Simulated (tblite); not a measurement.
**AlGaNH$_{5}$: energy and gradient calculation**

AlGaNH$_{5}$, computed with GFN2-xTB, U-SCC (tblite 0.8.0).

The geometry comes from this level: GFN2-xTB.

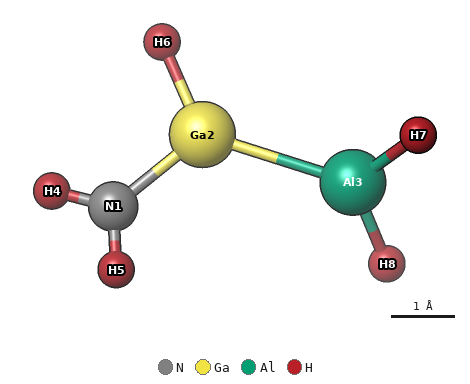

**Figure 1.** The structure as given in the input (ball-and-stick view, seen on its broad side; atoms are numbered from 1 in the order of the input). Sticks mark near contacts. Bond lengths as drawn: Al–Ga 2.53 Å, Al–H 1.56 Å, Ga–H 1.63 Å, Ga–N 1.83 Å and H–N 1.01 to 1.02 Å.

### Input file (script.py)
```python
import json
import numpy as np
from tblite.interface import Calculator
from tblite.interface import symbols_to_numbers

geometry = """
N     -1.836130     0.126470     0.129860
Ga    -0.122990     0.780860     0.122900
Al     1.896940    -0.696930    -0.231090
H     -2.681400     0.674980     0.250060
H     -2.118380    -0.831110    -0.056500
H     -0.251300     2.369850     0.445800
H      3.158310    -0.639250     0.690320
H      1.954950    -1.784880    -1.351350
"""
lines = [l.split() for l in geometry.strip().splitlines()]
symbols = [l[0] for l in lines]
numbers = np.array(symbols_to_numbers(symbols))
positions = np.array([l[1:4] for l in lines], float) / 0.529177210903

tb = Calculator("GFN2-xTB", numbers, positions, charge=0, uhf=0)
tb.set("accuracy", 0.1)
tb.add("spin-polarization", 1.0)
res = tb.singlepoint()

print(f"Total energy: {res.get('energy') * 2625.4996:.8f} kJ/mol")
eps = np.atleast_2d(res.get("orbital-energies")) * 27.211386
occ = np.atleast_2d(res.get("orbital-occupations"))
filled = occ.sum(axis=0) if eps.shape[0] == 1 else occ[0]
homo = np.nonzero(filled > 0.5)[0].max()
print(f"HOMO {eps[0, homo]:.4f} eV")
if homo + 1 < eps.shape[1]:
    print(f"LUMO {eps[0, homo + 1]:.4f} eV, gap {eps[0, homo + 1] - eps[0, homo]:.4f} eV")
mu = res.get("dipole") * 2.541746
print(f"Dipole moment: {np.linalg.norm(mu):.4f} D, components " + " ".join(f"{c:.4f}" for c in mu))
q = res.get("charges")
g = res.get("gradient")
print("atom     charge      dE/dx        dE/dy        dE/dz   (Eh/bohr)")
for i, s in enumerate(symbols):
    print(f"{s:<2}{i + 1:<3} {q[i]:9.4f} {g[i, 0]:12.7f} {g[i, 1]:12.7f} {g[i, 2]:12.7f}")
print(f"gradient norm {np.linalg.norm(g):.6f} Eh/bohr")
out = {k: np.asarray(res.get(k)).tolist() for k in ("energy", "gradient", "charges", "dipole", "orbital-energies", "orbital-occupations")}
out.update(symbols=symbols, positions=(positions * 0.529177210903).tolist())
json.dump(out, open("results.json", "w"))
```

Run as:
```bash
python script.py
```

### Log
```
------------------------------------------------------------
  cycle        total energy    energy error   density error
------------------------------------------------------------
      1     -7.517064837807  -7.5772829E+00   5.4394909E-01
      2     -7.683725339351  -1.6666050E-01   3.7457602E-01
      3     -7.690622894491  -6.8975551E-03   1.7490432E-01
      4     -7.691188886649  -5.6599216E-04   7.5030674E-02
      5     -7.697886174481  -6.6972878E-03   1.6424418E-02
      6     -7.698030739578  -1.4456510E-04   3.6926039E-03
      7     -7.698053823813  -2.3084235E-05   2.4525104E-03
      8     -7.698052572648   1.2511656E-06   1.0693209E-03
      9     -7.698054135031  -1.5623839E-06   9.0035911E-04
     10     -7.698054616577  -4.8154544E-07   1.6332703E-04
     11     -7.698054621209  -4.6319721E-09   8.9288493E-05
     12     -7.698054626812  -5.6029013E-09   1.9336217E-05
     13     -7.698054627058  -2.4626345E-10   4.5956543E-06
     14     -7.698054627072  -1.3526957E-11   1.1728966E-06
------------------------------------------------------------

 total:                                   0.012 sec
Total energy: -20211.23934415 kJ/mol
HOMO -10.1980 eV
LUMO -7.1674 eV, gap 3.0305 eV
Dipole moment: 1.2115 D, components -0.1945 -1.1530 -0.3172
atom     charge      dE/dx        dE/dy        dE/dz   (Eh/bohr)
N 1     -0.3965   -0.0001185    0.0003385   -0.0001093
Ga2      0.0678   -0.0002529   -0.0001572    0.0000310
Al3      0.4412    0.0000800   -0.0000007    0.0000166
H 4      0.1839    0.0002065   -0.0001144    0.0000732
H 5      0.1660    0.0001025   -0.0000977    0.0000521
H 6     -0.1172    0.0000274    0.0000330   -0.0000463
H 7     -0.1721   -0.0000892   -0.0000582   -0.0000230
H 8     -0.1731    0.0000442    0.0000567    0.0000057
gradient norm 0.000585 Eh/bohr
```

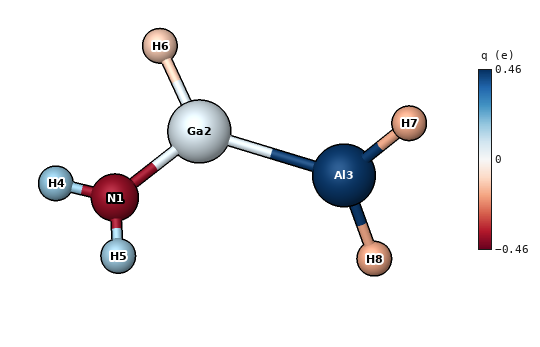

**Figure 2.** Mulliken charges, as the colour of each atom (ball-and-stick view, seen on its broad side; atoms are numbered from 1 in the order of the input). By element: N −0.40, Ga +0.07, Al +0.44 and H −0.17 to +0.18 e.

### Summary

```tsv
quantity	value
outcome	converged
total energy	−7.698055 hartree
basis functions	27
largest force	0.019 eV/Å
HOMO	−10.20 eV
LUMO	−7.17 eV
dipole moment	1.21 D
hardware	1 thread of Intel Xeon @ 2.50GHz (Skylake/Cascade Lake), 189 GiB of memory available, shared host
peak memory	0.067 GiB
```

The tblite run behind this (8 atoms in its input) needed 0.37 s (wall time) on one thread of Intel Xeon at 2.5 GHz (Skylake/Cascade Lake). The machine was shared, so the time is rough.
